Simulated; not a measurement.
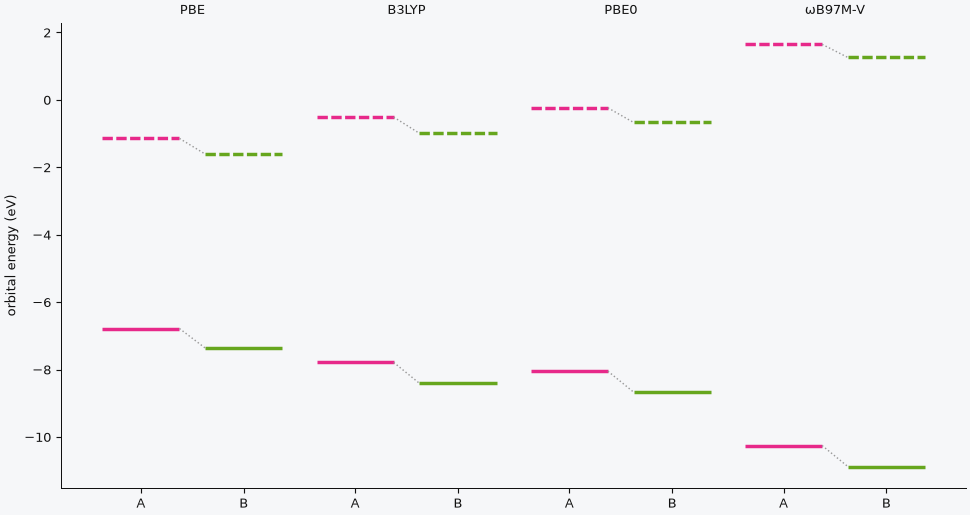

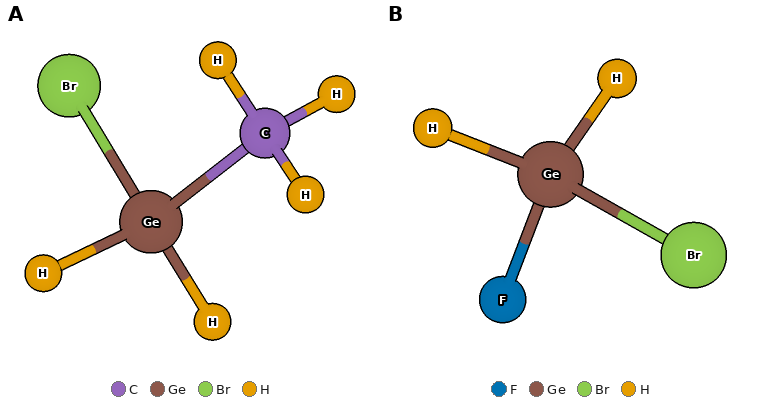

One change: A, CH₅BrGe (SMILES [CH3][GeH2][Br]), becomes B, GeH₂BrF (SMILES [F][GeH2][Br]). CH₃ on Ge is replaced by F. HOMO (solid) and LUMO (dashed) computed in def2-TZVPP at PBE0-D4/def2-TZVP geometries, both minima by their frequencies, gas phase. Empty levels above zero depend strongly on the basis.

> What does the change do to HOMO and LUMO?

PBE: the HOMO falls by 0.58 eV, the LUMO falls by 0.46 eV, and the separation goes from 5.64 to 5.75 eV. B3LYP: the HOMO falls by 0.62 eV, the LUMO falls by 0.48 eV, and the separation goes from 7.28 to 7.42 eV. PBE0: the HOMO falls by 0.62 eV, the LUMO falls by 0.43 eV, and the separation goes from 7.81 to 8.00 eV. ωB97M-V: the HOMO falls by 0.62 eV, the LUMO falls by 0.39 eV, and the separation goes from 11.90 to 12.14 eV.

> Do the functionals agree on the effect?

They agree on the direction for both levels; the HOMO shift lies between −0.62 and −0.58 eV and the LUMO shift between −0.48 and −0.39 eV, while the separations themselves differ by up to 6.4 eV between functionals.
